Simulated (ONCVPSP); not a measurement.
## Gd: pseudopotential generation

Gadolinium (Gd, Z = 64), core [Kr] 4d10, reference valence 4f7 5s2 5p6 5d1 6s2, valence charge 18. Computed at this level: ONCV potential, PBEsol, scalar-relativistic, made with ONCVPSP 4.0.1.

**The input**
```
# ATOM AND REFERENCE CONFIGURATION
# atsym  z   nc   nv     iexc    psfile
  Gd 64.00    9    5  -116133      upf
#
#   n    l    f
    1    0    2.00
    2    0    2.00
    2    1    6.00
    3    0    2.00
    3    1    6.00
    3    2   10.00
    4    0    2.00
    4    1    6.00
    4    2   10.00
    4    3    7.00
    5    0    2.00
    5    1    6.00
    5    2    1.00
    6    0    2.00
#
# PSEUDOPOTENTIAL AND OPTIMIZATION
# lmax
    3
#
#   l,   rc,      ep,       ncon, nbas, qcut
    0    1.90    0.00    4    7    5.10
    1    2.05    0.00    4    8    5.30
    2    3.80    0.00    4    9    4.10
    3    0.90    0.00    4    8   16.00
#
# LOCAL POTENTIAL
# lloc, lpopt,  rc(5),   dvloc0
    3    5    0.90    0.00
#
# VANDERBILT-KLEINMAN-BYLANDER PROJECTORs
# l, nproj, debl
    0    2    3.50
    1    2    0.30
    2    2    2.30
    3    0    2.70
#
# MODEL CORE CHARGE
# icmod, fcfact, rcfact
    0    0.00    0.00
#
# LOG DERIVATIVE ANALYSIS
# epsh1, epsh2, depsh
   -3.00    5.00    0.02
#
# OUTPUT GRID
# rlmax, drl
    6.00    0.01
#
# TEST CONFIGURATIONS
# ncnf
    4
# nvcnf
#   n    l    f
    5
    4    3    7.00
    5    0    2.00
    5    1    6.00
    5    2    1.00
    6    0    1.00
#
    5
    4    3    7.00
    5    0    2.00
    5    1    6.00
    5    2    1.00
    6    0    0.00
#
    5
    4    3    7.00
    5    0    2.00
    5    1    6.00
    5    2    0.00
    6    0    0.00
#
    5
    4    3    7.00
    5    0    2.00
    5    1    6.00
    5    2    1.50
    6    0    1.50
#
```

Launched with:
```bash
oncvpsp.x < Gd.dat > Gd.out
```

**Log (extracts)**
```
ONCVPSP  (Optimized Norm-Conservinng Vanderbilt PSeudopotential)
scalar-relativistic version 4.0.1

#   n    l    f        energy (Ha)
    1    0    2.00    -1.8405542E+03
    2    0    2.00    -3.0391190E+02
    2    1    6.00    -2.7047237E+02
    3    0    2.00    -6.7366874E+01
    3    1    6.00    -5.7009539E+01
    3    2   10.00    -4.3333545E+01
    4    0    2.00    -1.3560303E+01
    4    1    6.00    -1.0145835E+01
    4    2   10.00    -5.4240227E+00
    4    3    7.00    -3.2090848E-01
    5    0    2.00    -1.8288604E+00
    5    1    6.00    -1.0023487E+00
    5    2    1.00    -9.3888334E-02
    6    0    2.00    -1.5246385E-01

Reference configufation results
  iterations    33
  all-electron total energy (Ha)   -1.12672757D+04

Begin loop to  construct optimized pseudo wave functions
and semi-local pseudopoentials for all angular momenta

Calculating optimized projector #   1

 for l=   0

    Fraction of norm inside rc  0.897346
    Optimizing pswf for qcut=   5.11 a_B^-1,  ecut=  13.06 Ha
    Residual kinetic energy error=  3.95D-04 Ha

    Energy error per electron        Cutoff
         Ha          eV             Ha
         0.01000     0.27211        8.95
         0.00100     0.02721       11.85
         0.00010     0.00272       28.54
         0.00001     0.00027       36.92

Calculating optimized projector #   2

 for l=   0

    Fraction of norm inside rc  0.043821
    Optimizing pswf for qcut=   5.11 a_B^-1,  ecut=  13.06 Ha
    Residual kinetic energy error=  1.67D-04 Ha

    Energy error per electron        Cutoff
         Ha          eV             Ha
         0.01000     0.27211        6.50
         0.00100     0.02721       10.71
         0.00010     0.00272       14.40
         0.00001     0.00027       34.84

WARNING wellstate: negative energy specified for n= 6 l=  1
WARNING scattering state with energy  0.25000000
WARNING will be used for the first projector

   Wellstate for l =  1  n =  6
     eigenvalue =   0.2500
     asymptotic potential =   0.7500
     half-point radius =  4.1331

Calculating optimized projector #   1

 for l=   1

    Fraction of norm inside rc  0.828807
    Optimizing pswf for qcut=   5.31 a_B^-1,  ecut=  14.08 Ha
    Residual kinetic energy error=  5.68D-05 Ha

    Energy error per electron        Cutoff
         Ha          eV             Ha
         0.01000     0.27211        5.08
         0.00100     0.02721        7.54
         0.00010     0.00272       13.22
         0.00001     0.00027       43.18

Calculating optimized projector #   2

 for l=   1

    Fraction of norm inside rc  0.104720
    Optimizing pswf for qcut=   5.31 a_B^-1,  ecut=  14.08 Ha
    Residual kinetic energy error=  7.60D-05 Ha

    Energy error per electron        Cutoff
         Ha          eV             Ha
         0.01000     0.27211        4.76
         0.00100     0.02721        7.51
         0.00010     0.00272       13.67
         0.00001     0.00027       32.06

   Wellstate for l =  2  n =  9
     eigenvalue =   2.2061
     asymptotic potential =   2.7061
     half-point radius =  6.8591

Calculating optimized projector #   1

 for l=   2

    Fraction of norm inside rc  0.801669
    Optimizing pswf for qcut=   4.10 a_B^-1,  ecut=   8.40 Ha
    Residual kinetic energy error=  3.63D-07 Ha

    Energy error per electron        Cutoff
         Ha          eV             Ha
         0.01000     0.27211        4.26
         0.00100     0.02721        5.52
         0.00010     0.00272        6.52
         0.00001     0.00027        7.27

Calculating optimized projector #   2

 for l=   2

    Fraction of norm inside rc  0.198920
    Optimizing pswf for qcut=   4.10 a_B^-1,  ecut=   8.40 Ha
    Residual kinetic energy error=  9.11D-05 Ha

    Energy error per electron        Cutoff
         Ha          eV             Ha
         0.01000     0.27211        6.18
         0.00100     0.02721        7.28
         0.00010     0.00272        9.07
         0.00001     0.00027       20.99

Calculating optimized projector #   1

 for l=   3

    Fraction of norm inside rc  0.637345
    Optimizing pswf for qcut=  15.98 a_B^-1,  ecut= 127.73 Ha
    Residual kinetic energy error=  9.81D-04 Ha

    Energy error per electron        Cutoff
         Ha          eV             Ha
         0.01000     0.27211      111.06
         0.00100     0.02721      127.56
         0.00010     0.00272      316.77
         0.00001     0.00027      429.91

Construct Vanderbilt / Kleinmman-Bylander projectors

B matrix Hermiticity error, ll=   0
   1   2    1.4291E-04

  Orthonormal projector coefficients  2.9801E+01  1.6084E+00

B matrix Hermiticity error, ll=   1
   1   2    1.3123E-04

  Orthonormal projector coefficients  2.0820E+01  9.1406E-01

B matrix Hermiticity error, ll=   2
   1   2   -8.1196E-05

  Orthonormal projector coefficients  7.8954E+00 -5.4428E-01

Pseudoatom total energy -109.954231

Diagnostic tests using Vanderbilt-Kleinman-Bylander pseudopotentials
  1 or more projectors used as specified by nproj input data

   l    rcore       rmatch      e in        delta e   norm test  slope test

   0   1.9098622   1.9678498  -1.8288604  -0.0000007   1.0001281   1.0001283
   0   1.9098622   1.9678498  -0.1524639   0.0000024   1.0000380   1.0000334

   1   2.0520022   2.1143054  -1.0023487  -0.0000019   1.0000998   1.0001080
   1   2.0520022   2.1143054   0.2500000   0.0000057   1.0002420   1.0002420

   2   3.8226788   3.9387436  -0.0938883  -0.0000002   1.0000052   1.0000068
   2   3.8226788   3.9387436   2.2061117   0.0000198   1.0000212   1.0000212

   3   0.9041791   0.9316319  -0.3209085   0.0000858   1.0000216   0.9999081

 Testing for bound ghosts
   n   l    E NL Schr. Eq   E Basis Diag.   E Cutoff

       0                      -24.146196     52.03  WARNING - GHOST(-)
   1   0       -1.828861       -1.823618     52.03
   2   0       -0.152461       -0.090256     52.03

       1                      -11.615342     72.06  WARNING - GHOST(-)
   2   1       -1.002351       -1.000637     72.06

       2                       -7.156238     30.35  WARNING - GHOST(-)
   3   2       -0.093888       -0.093469     30.35

 Testing for highly-localized positive-energy ghosts
       l    <radius>/rc     E Basis Diag.   E Cutoff

       0        0.833167        3.882610     52.03  WARNING - GHOST(+)

Test configuration 0

   n   l     f        eae           eps        diff
   1   0  2.0000-1840.55421972
   2   0  2.0000 -303.91189634
   2   1  6.0000 -270.47236831
   3   0  2.0000  -67.36687445
   3   1  6.0000  -57.00953919
   3   2 10.0000  -43.33354473
   4   0  2.0000  -13.56030274
   4   1  6.0000  -10.14583502
   4   2 10.0000   -5.42402273
   4   3  7.0000   -0.32090848   -0.32082269    8.58D-05
   5   0  2.0000   -1.82886041   -1.82886113   -7.19D-07
   5   1  6.0000   -1.00234872   -1.00235060   -1.88D-06
   5   2  1.0000   -0.09388833   -0.09388849   -1.53D-07
   6   0  2.0000   -0.15246385   -0.15246147    2.38D-06

    Total energies and differences
      AE_ref= -1.12672757D+04  AE_tst= -1.12672757D+04  dif=  0.00D+00
      PS_ref= -1.09954231D+02  PS_tst= -1.09954231D+02  dif=  0.00D+00
      PSP excitation error=  0.00D+00

Test configuration 1

   n   l     f        eae           eps        diff
   1   0  2.0000-1840.78921676
   2   0  2.0000 -304.14575020
   2   1  6.0000 -270.70629258
   3   0  2.0000  -67.60039839
   3   1  6.0000  -57.24307135
   3   2 10.0000  -43.56706461
   4   0  2.0000  -13.79391505
   4   1  6.0000  -10.37946478
   4   2 10.0000   -5.65763261
   4   3  7.0000   -0.55436246   -0.55607441   -1.71D-03
   5   0  2.0000   -2.06258721   -2.06356113   -9.74D-04
   5   1  6.0000   -1.23573325   -1.23643446   -7.01D-04
   5   2  1.0000   -0.30995703   -0.31011316   -1.56D-04
   6   0  1.0000   -0.34166530   -0.34176010   -9.48D-05

    Total energies and differences
      AE_ref= -1.12672757D+04  AE_tst= -1.12670305D+04  dif=  2.45D-01
      PS_ref= -1.09954231D+02  PS_tst= -1.09708864D+02  dif=  2.45D-01
      PSP excitation error= -9.18D-05

Test configuration 2

   n   l     f        eae           eps        diff
   1   0  2.0000-1841.06429095
   2   0  2.0000 -304.41909003
   2   1  6.0000 -270.97975132
   3   0  2.0000  -67.87287463
   3   1  6.0000  -57.51556492
   3   2 10.0000  -43.83959172
   4   0  2.0000  -14.06657003
   4   1  6.0000  -10.65217943
   4   2 10.0000   -5.93037262
   4   3  7.0000   -0.82668839   -0.83092578   -4.24D-03
   5   0  2.0000   -2.33525183   -2.33762315   -2.37D-03
   5   1  6.0000   -1.50664037   -1.50842066   -1.78D-03
   5   2  1.0000   -0.55634277   -0.55648130   -1.39D-04

    Total energies and differences
      AE_ref= -1.12672757D+04  AE_tst= -1.12665878D+04  dif=  6.88D-01
      PS_ref= -1.09954231D+02  PS_tst= -1.09265713D+02  dif=  6.89D-01
      PSP excitation error= -5.51D-04

Test configuration 3

psatom: WARNING lschvkbb convergence error n,l,iter=   3   2   4
ea(ii),et,emin,emax -1.018118E-01 -1.119930E-01 -1.119930E-01 -1.119930E-01
run_config: WARNING for fully non-local PS atom, stg. 1
 WARNING no output for configuration 4

Test configuration 4

   n   l     f        eae           eps        diff
   1   0  2.0000-1840.52715748
   2   0  2.0000 -303.88350386
   2   1  6.0000 -270.44401566
   3   0  2.0000  -67.33912429
   3   1  6.0000  -56.98178294
   3   2 10.0000  -43.30563116
   4   0  2.0000  -13.53234448
   4   1  6.0000  -10.11776706
   4   2 10.0000   -5.39571571
   4   3  7.0000   -0.29259013   -0.29550114   -2.91D-03
   5   0  2.0000   -1.80006406   -1.80160223   -1.54D-03
   5   1  6.0000   -0.97561026   -0.97652242   -9.12D-04
   5   2  1.5000   -0.07783648   -0.07829443   -4.58D-04
   6   0  1.5000   -0.14337737   -0.14318969    1.88D-04

    Total energies and differences
      AE_ref= -1.12672757D+04  AE_tst= -1.12672447D+04  dif=  3.10D-02
      PS_ref= -1.09954231D+02  PS_tst= -1.09923316D+02  dif=  3.09D-02
      PSP excitation error=  1.33D-04
```

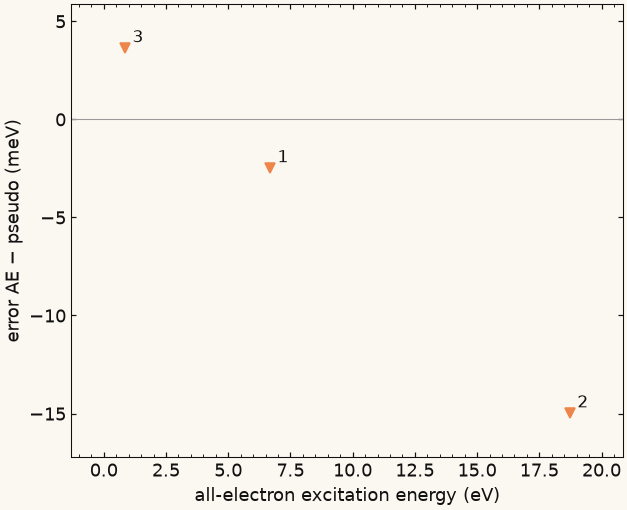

*Errors, all-electron minus pseudo, of the energies of valence configurations relative to the unpolarised reference 4f7 5s2 5p6 5d1 6s2. Points: 1 = 4f7 5s2 5p6 5d1 6s1; 2 = 4f7 5s2 5p6 5d1 6s0; 3 = 4f7 5s2 5p6 5d1.5 6s1.5. Not all tests gave a result: 1 of 4 tests not solved.*

- Worst configuration: 4f7 5s2 5p6 5d1 6s0 (charge +2): the error is -15 meV on an all-electron energy of +18.72 eV relative to the reference, or 0.08 %.
- Errors in meV: 4f7 5s2 5p6 5d1 6s1: -2.5; 4f7 5s2 5p6 5d1 6s0: -15; 4f7 5s2 5p6 5d1.5 6s1.5: +3.6.
- Configurations within 10 meV and within 50 meV: 2 and 3 of 3. The potential isn't sound: its ghost test gives GHOST(-) flagged for s at -657.1 eV, p at -316.1 eV, d at -194.7 eV; GHOST(+) flagged for s at 105.7 eV.

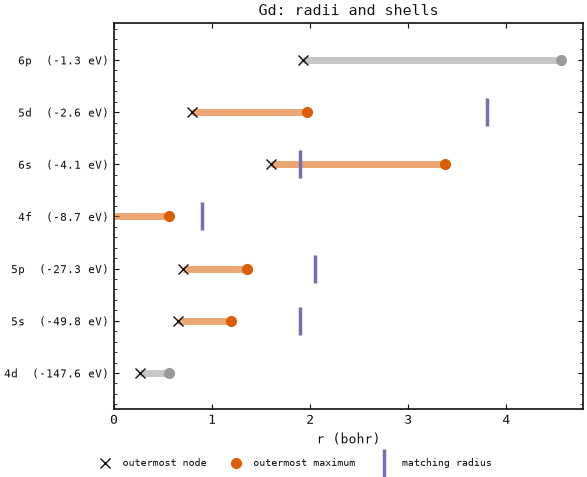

*Outer shells of the all-electron reference atom: each bar runs from the outermost node (or the nucleus) to the outermost maximum of u(r); the tick is the radius chosen for the pseudo-wave. Shells without a tick have no pseudo-wave of their own. Levels, nodes and maxima are from ld1.x, scalar-relativistic.*

- Radii against the shells: 5s: 1.90 bohr, outside the maximum; 5p: 2.05 bohr, outside the maximum; 4f: 0.90 bohr, outside the maximum; 6s: 1.90 bohr, between node and maximum; 5d: 3.80 bohr, outside the maximum.

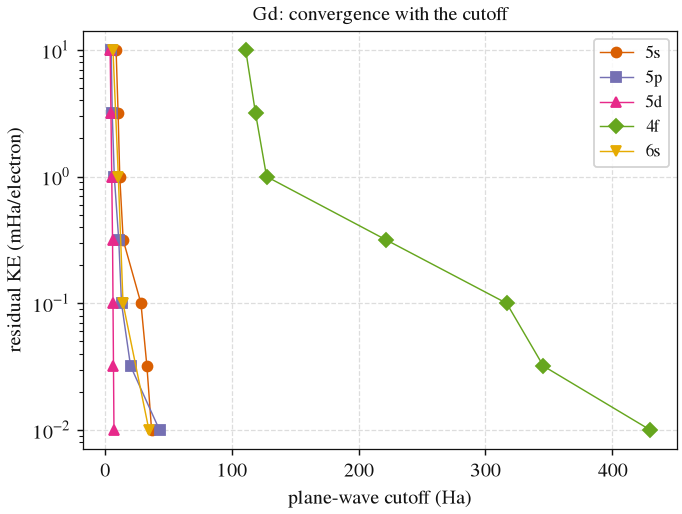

*Residual kinetic energy of the pseudo-waves (the first of each channel, and further valence shells) beyond the plane-wave cutoff, as the generator prints it.*

- Cutoffs for 1 mHa per electron: 4f: 128 Ha; 5s: 12 Ha; 6s: 11 Ha; 5p: 7.5 Ha; 5d: 5.5 Ha.
- Cutoffs for the occupied states: 128 Ha for 1 mHa and 317 Ha for 0.1 mHa per electron. The first is set by 4f.
- Hardest wave at 1 mHa per electron: 4f, with rc = 0.90 bohr and qcut = 16 1/bohr. The optimisation minimises, but can't always remove, the kinetic energy above qcut²/2 = 128.0 Ha, and a larger rc would as a rule soften the wave at some cost in transferability.

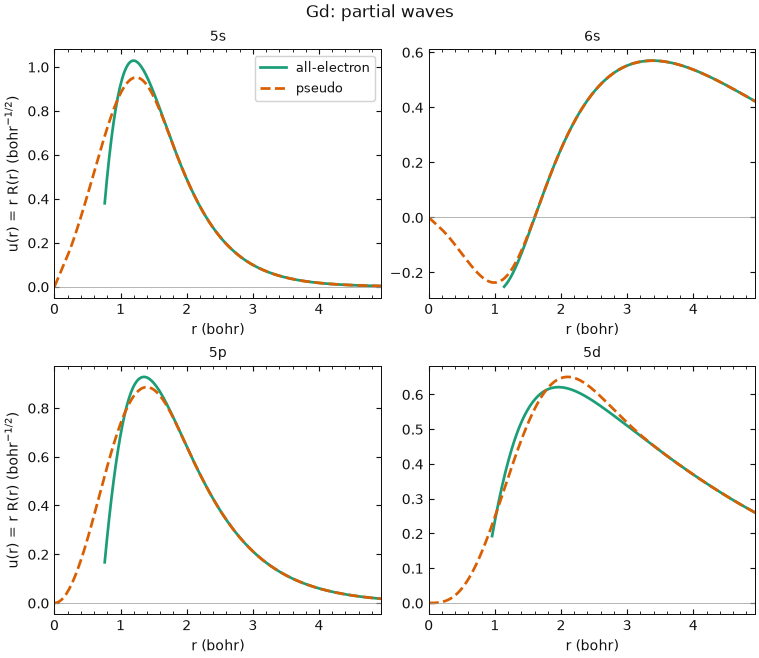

*All-electron valence functions (solid) with their pseudo partners (dashed). The innermost oscillations of some all-electron curves aren't drawn. Reference configuration 4f7 5s2 5p6 5d1 6s2.*

- Matching radii: 5s at 1.90 bohr; 6s at 1.90 bohr; 5p at 2.05 bohr; 5d at 3.80 bohr. The curves merge smoothly, so the plot gives these only roughly.
- Nodes of the pseudo-waves: 5s has no node; 6s has a node at about 1.6 bohr; 5p has no node; 5d has no node. A node in 6s is expected, since a lower shell of the same l is also in the valence and the two must stay orthogonal.
- Cutoffs needed: 128 Ha (loose) and 317 Ha (tight), as the cutoffs at which the residual kinetic energy of the hardest occupied pseudo-wave falls to 1 and 0.1 mHa per electron.

**Summary**

- outcome: generated, with a ghost state
- cutoffs needed: 128 Ha and 317 Ha (the cutoffs at which the residual kinetic energy of the hardest occupied pseudo-wave falls to 1 and 0.1 mHa per electron)
- ghost test: GHOST(-) flagged for s at -657.1 eV, p at -316.1 eV, d at -194.7 eV; GHOST(+) flagged for s at 105.7 eV
- configuration tests: 1 of 4 tests not solved
- largest excitation error among the tests solved: -15 meV (all-electron minus pseudo) for 4f7 5s2 5p6 5d1 6s0
- range over which the phases arctan(r R′/R) at the test radius agree within 0.05 rad (a looser test near the poles than one of phase shifts): s: up to about 2.9 Ha; p: over the whole range computed; d: up to about 0.3 Ha; f: between about -2.1 and 3.7 Ha
- hardware: 1 CPU thread, shared host
- wall time: 4 s

**Notes**

The potential has a bound ghost state, so it can't be used as it stands. Warnings of the program, in the generation or the tests: wellstate: negative energy specified for n= 6 l= 1; psatom: WARNING lschvkbb convergence error n,l,iter= 3 2 4.
